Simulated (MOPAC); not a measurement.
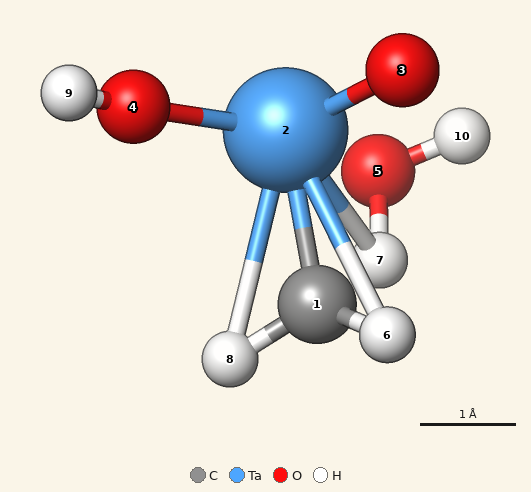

Fig. 1: The structure as given in the input (ball-and-stick view, seen at a tilt; atoms are numbered from 1 in the order of the input). Sticks mark near contacts. Bond lengths as drawn: C–H 1.08 to 1.09 Å, C–Ta 1.87 Å, H–O 0.88 to 1.16 Å, H–Ta 2.19 to 2.57 Å and O–Ta 1.70 to 1.88 Å.

# CH$_{5}$O$_{3}$Ta: irc calculation

System: CH$_{5}$O$_{3}$Ta.
Method: PM6, closed shell (MOPAC 23.2.5).

The geometry was optimised with PM6.

Input (input.mop):
```
CYCLES=60 X-PRIORITY=0.2 IRC=1* PM6 THREADS=1 AUX(PRECISION=6)
job CH5O3Ta

C -0.101399 1 -0.513312 1 -0.650594 1
Ta 0.418791 1 0.519355 1 0.823845 1
O 1.480859 1 -0.558090 1 1.589771 1
O -1.131452 1 0.562953 1 1.890565 1
O 1.651099 1 1.569701 1 -0.850338 1
H 0.211490 1 -1.546021 1 -0.690302 1
H 1.089966 1 0.639580 1 -1.255412 1
H -1.105124 1 -0.247234 1 -0.977885 1
H -1.808226 1 0.486450 1 2.449400 1
H 2.553566 1 1.277629 1 -0.711777 1
```

Command:
```bash
mopac input.mop
```

Output:
```
MOPAC v23.2.5
PM6 CALCULATION RESULTS

 *  PM6        - The PM6 Hamiltonian to be used
 *  IRC=N      - INTRINSIC REACTION COORDINATE  1 DEFINED
 *  THREADS=1  - MULTI-THREADING NOT USED
 *  CYCLES=    - DO A MAXIMUM OF 60 STEPS
 *  AUX        - OUTPUT AUXILIARY INFORMATION
 *  X-PRIOR    - GEOMETRY CHANGES TAKE PRIORITY IN DRC
CYCLES=60 X-PRIORITY=0.2 IRC=1* PM6 THREADS=1 AUX(PRECISION=6)
 job CH5O3Ta

   ATOM   CHEMICAL          X               Y               Z
  NUMBER   SYMBOL      (ANGSTROMS)     (ANGSTROMS)     (ANGSTROMS)

     1       C         -0.10139900  *  -0.51331200  *  -0.65059400  *
     2      Ta          0.41879100  *   0.51935500  *   0.82384500  *
     3       O          1.48085900  *  -0.55809000  *   1.58977100  *
     4       O         -1.13145200  *   0.56295300  *   1.89056500  *
     5       O          1.65109900  *   1.56970100  *  -0.85033800  *
     6       H          0.21149000  *  -1.54602100  *  -0.69030200  *
     7       H          1.08996600  *   0.63958000  *  -1.25541200  *
     8       H         -1.10512400  *  -0.24723400  *  -0.97788500  *
     9       H         -1.80822600  *   0.48645000  *   2.44940000  *
    10       H          2.55356600  *   1.27762900  *  -0.71177700  *

          CARTESIAN COORDINATES

    NO.       ATOM           X           Y           Z

     1         C         -0.1014     -0.5133     -0.6506
     2        Ta          0.4188      0.5194      0.8238
     3         O          1.4809     -0.5581      1.5898
     4         O         -1.1315      0.5630      1.8906
     5         O          1.6511      1.5697     -0.8503
     6         H          0.2115     -1.5460     -0.6903
     7         H          1.0900      0.6396     -1.2554
     8         H         -1.1051     -0.2472     -0.9779
     9         H         -1.8082      0.4865      2.4494
    10         H          2.5536      1.2776     -0.7118

           Empirical Formula: C H5 O3 Ta  =    10 atoms

      MOLECULAR POINT GROUP   :   C1

      RHF CALCULATION, NO. OF DOUBLY OCCUPIED LEVELS = 16

          HEAT OF FORMATION =    -182.068638 KCALS/MOLE
 DIPOLE           X         Y         Z       TOTAL
 POINT-CHG.    -0.514    -1.195     1.129     1.723
 HYBRID         0.164     0.013    -0.787     0.804
 SUM           -0.351    -1.182     0.342     1.279

          GRADIENT NORM =   0.12957

          MOLECULAR WEIGHT =  246.00

          ESTIMATED TIME TO COMPLETE CALCULATION =        0.47 SECONDS

    FOR POINT-GROUP C1   THERE ARE   1 UNIQUE SYMMETRY FUNCTIONS.

 STEP:   1 TIME =     0.01 SECS, INTEGRAL =      0.01 TIME LEFT: 172799.98
 STEP:   2 TIME =     0.00 SECS, INTEGRAL =      0.01 TIME LEFT: 172799.98
 STEP:   3 TIME =     0.01 SECS, INTEGRAL =      0.02 TIME LEFT: 172799.97
 STEP:   4 TIME =     0.00 SECS, INTEGRAL =      0.02 TIME LEFT: 172799.97
 STEP:   5 TIME =     0.01 SECS, INTEGRAL =      0.03 TIME LEFT: 172799.96
 STEP:   6 TIME =     0.00 SECS, INTEGRAL =      0.04 TIME LEFT: 172799.96
 STEP:   7 TIME =     0.01 SECS, INTEGRAL =      0.04 TIME LEFT: 172799.95
 STEP:   8 TIME =     0.00 SECS, INTEGRAL =      0.05 TIME LEFT: 172799.95
 STEP:   9 TIME =     0.00 SECS, INTEGRAL =      0.05 TIME LEFT: 172799.94
 STEP:  10 TIME =     0.01 SECS, INTEGRAL =      0.06 TIME LEFT: 172799.93
 STEP:  11 TIME =     0.01 SECS, INTEGRAL =      0.07 TIME LEFT: 172799.93
 STEP:  12 TIME =     0.00 SECS, INTEGRAL =      0.07 TIME LEFT: 172799.92
 STEP:  13 TIME =     0.01 SECS, INTEGRAL =      0.08 TIME LEFT: 172799.91
 STEP:  14 TIME =     0.00 SECS, INTEGRAL =      0.08 TIME LEFT: 172799.91
 STEP:  15 TIME =     0.01 SECS, INTEGRAL =      0.09 TIME LEFT: 172799.90
 STEP:  16 TIME =     0.00 SECS, INTEGRAL =      0.09 TIME LEFT: 172799.90
 STEP:  17 TIME =     0.01 SECS, INTEGRAL =      0.10 TIME LEFT: 172799.89
 STEP:  18 TIME =     0.00 SECS, INTEGRAL =      0.11 TIME LEFT: 172799.89
 STEP:  19 TIME =     0.01 SECS, INTEGRAL =      0.11 TIME LEFT: 172799.88
 STEP:  20 TIME =     0.00 SECS, INTEGRAL =      0.12 TIME LEFT: 172799.88
 STEP:  21 TIME =     0.00 SECS, INTEGRAL =      0.12 TIME LEFT: 172799.87
 STEP:  22 TIME =     0.01 SECS, INTEGRAL =      0.13 TIME LEFT: 172799.86
 STEP:  23 TIME =     0.00 SECS, INTEGRAL =      0.13 TIME LEFT: 172799.86
 STEP:  24 TIME =     0.01 SECS, INTEGRAL =      0.14 TIME LEFT: 172799.85
 STEP:  25 TIME =     0.00 SECS, INTEGRAL =      0.14 TIME LEFT: 172799.85
 STEP:  26 TIME =     0.01 SECS, INTEGRAL =      0.15 TIME LEFT: 172799.84
 STEP:  27 TIME =     0.00 SECS, INTEGRAL =      0.16 TIME LEFT: 172799.84
 STEP:  28 TIME =     0.01 SECS, INTEGRAL =      0.16 TIME LEFT: 172799.83
 STEP:  29 TIME =     0.00 SECS, INTEGRAL =      0.17 TIME LEFT: 172799.82
 STEP:  30 TIME =     0.01 SECS, INTEGRAL =      0.18 TIME LEFT: 172799.82
           INITIAL VELOCITY IN DRC (Angstroms/Femtosecond)
         0.05006         0.00942        -0.05753
        -0.00600         0.00026        -0.00406
         0.00590         0.01653         0.00425
         0.00253        -0.00547        -0.00787
         0.00082        -0.01738         0.06627
         0.07246         0.02190        -0.04959
         0.15368        -0.15715         0.52142
         0.04999         0.00216        -0.04128
         0.00266         0.01923        -0.00517
         0.05461         0.05557        -0.00578

 GEOMETRY PRIORITY, STEP = 0.2000 ANGSTROMS

     POINT   POTENTIAL  +  ENERGY LOST   =   TOTAL      ERROR    REF%   MOVEMENT
       1    -182.06867      0.00000       -182.06867   0.00000     1   %  0.0000
     123    -182.24675      0.15372       -182.09303  -0.00311     2   %  0.2000
     140    -182.54576      0.45820       -182.08756   0.00236     3   %  0.3989
     154    -182.82558      0.74286       -182.08272   0.00720     4   %  0.5965
     174    -183.04935      0.97205       -182.07730   0.01262     5   %  0.7915
     200    -183.21803      1.15243       -182.06559   0.02433     6   %  0.9825
     232    -183.34932      1.30844       -182.04087   0.04905     7   %  1.1677
     278    -183.45673      1.48721       -181.96952   0.12040     8   %  1.3498
     351    -183.54628      1.70017       -181.84612   0.24381     9   %  1.5306
     443    -183.61205      1.89566       -181.71639   0.37354    10   %  1.7112
     590    -183.66082      2.15087       -181.50995   0.57997    11   %  1.8890
     863    -183.68548      2.60153       -181.08394   1.00598    12   %  2.0688

 IRC CALCULATION COMPLETE
           INITIAL VELOCITY IN DRC (Angstroms/Femtosecond)
        -0.05006        -0.00942         0.05753
         0.00600        -0.00026         0.00406
        -0.00590        -0.01653        -0.00425
        -0.00253         0.00547         0.00787
        -0.00082         0.01738        -0.06627
        -0.07246        -0.02190         0.04959
        -0.15368         0.15715        -0.52142
        -0.04999        -0.00216         0.04128
        -0.00266        -0.01923         0.00517
        -0.05461        -0.05557         0.00578

 GEOMETRY PRIORITY, STEP = 0.2000 ANGSTROMS

     POINT   POTENTIAL  +  ENERGY LOST   =   TOTAL      ERROR    REF%   MOVEMENT
       1    -182.06864      0.00000       -182.06864   0.00000     1   %  0.0000
     125    -182.54296      0.44767       -182.09529  -0.00902     2   %  0.2000
     197    -184.83662      2.72641       -182.11021  -0.02394     3   %  0.3973
     255    -189.25842      7.13693       -182.12149  -0.03522     4   %  0.5913
     287    -194.13320     12.01758       -182.11562  -0.02934     5   %  0.7777
     330    -198.22940     16.12225       -182.10715  -0.02088     6   %  0.9523
     363    -201.84282     19.74194       -182.10089  -0.01461     7   %  1.1232
     388    -205.32673     23.23084       -182.09589  -0.00962     8   %  1.2994
     411    -208.80151     26.71015       -182.09136  -0.00509     9   %  1.4813
     434    -212.27237     30.18553       -182.08684  -0.00057    10   %  1.6672
     458    -215.67508     33.59300       -182.08207   0.00420    11   %  1.8553
     483    -218.90012     36.82318       -182.07695   0.00932    12   %  2.0445
     511    -221.82542     39.75391       -182.07150   0.01477    13   %  2.2339
     539    -224.35388     42.28796       -182.06592   0.02035    14   %  2.4232
     567    -226.44417     44.38374       -182.06043   0.02584    15   %  2.6120
     593    -228.11594     46.06067       -182.05527   0.03100    16   %  2.8002
     617    -229.43489     47.38428       -182.05060   0.03567    17   %  2.9870
     638    -230.48681     48.44033       -182.04649   0.03979    18   %  3.1711
     657    -231.35291     49.31007       -182.04285   0.04342    19   %  3.3506
     674    -232.09589     50.05640       -182.03949   0.04678    20   %  3.5233
     690    -232.75924     50.72287       -182.03637   0.04990    21   %  3.6885
     705    -233.37154     51.33798       -182.03356   0.05272    22   %  3.8468
     718    -233.94880     51.91781       -182.03099   0.05528    23   %  4.0003
     730    -234.49698     52.46840       -182.02858   0.05769    24   %  4.1510
     742    -235.01478     52.98875       -182.02604   0.06023    25   %  4.2996
     758    -235.50301     53.48097       -182.02203   0.06424    26   %  4.4469
     775    -235.96774     53.94904       -182.01870   0.06758    27   %  4.5956
     793    -236.40585     54.39209       -182.01376   0.07251    28   %  4.7442
     808    -236.81774     54.80771       -182.01003   0.07624    29   %  4.8934
     829    -237.20907     55.20566       -182.00341   0.08286    30   %  5.0444
     849    -237.57302     55.57835       -181.99468   0.09159    31   %  5.1962
     867    -237.90823     55.91910       -181.98913   0.09714    32   %  5.3487
     891    -238.21720     56.24115       -181.97605   0.11022    33   %  5.5032
     913    -238.49129     56.53223       -181.95906   0.12721    34   %  5.6568
     936    -238.73495     56.78797       -181.94698   0.13929    35   %  5.8131
     969    -238.94196     57.03804       -181.90392   0.18235    36   %  5.9682
    1009    -239.11165     57.24329       -181.86836   0.21791    37   %  6.1222
    1060    -239.23998     57.44897       -181.79100   0.29527    38   %  6.2727
    1117    -239.33055     57.62425       -181.70630   0.37997    39   %  6.4143
    1202    -239.39286     57.83639       -181.55647   0.52980    40   %  6.5574
    1307    -239.42748     58.01717       -181.41031   0.67596    41   %  6.6834
    1442    -239.44824     58.24019       -181.20805   0.87822    42   %  6.7974
    1623    -239.46312     58.50583       -180.95729   1.12898    43   %  6.9052

 IRC CALCULATION COMPLETE

 *                    *
 * JOB ENDED NORMALLY *
 *                    *

 TOTAL JOB TIME:             8.05 SECONDS

 == MOPAC DONE ==
```

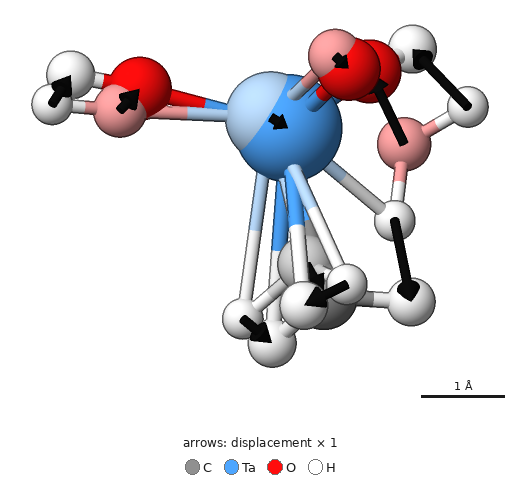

Fig. 2: Start (faint) and end (solid) with the displacements as black arrows, at true length (ball-and-stick view, seen at a tilt). The two geometries are laid on each other by the best rigid fit. The largest move after the best rigid fit is that of H7, 1.53 Å. By element the largest moves are H 1.53 Å, O 0.99 Å, C 0.45 Å, Ta 0.25 Å. Distances before and after: O5–H7 1.159 → 3.314 Å, C1–H7 1.765 → 1.088 Å, Ta2–O5 2.329 → 1.891 Å, Ta2–H7 2.188 → 2.604 Å. New bonds form: C1–H7 (1.76 → 1.09 Å). Bonds break: O5–H7 (1.16 → 3.31 Å). Among the angles that change: O4–Ta2–H8 85.0° → 101.2°, Ta2–C1–H6 118.4° → 104.9°, C1–H6–Ta2 39.9° → 51.6°. (Atoms are counted from 1 in the order of the input.)

Summary:

| quantity | value |
| --- | --- |
| outcome | converged |
| heat of formation | −182.07 kcal/mol |
| basis functions | 30 |
| hardware | 1 thread of Arm Neoverse N1, 98 GiB of memory available, shared host |
| wall time | 8.4 s |
| peak memory | 0.12 GiB |

Remarks:

MOPAC's energies along a path are heats of formation.
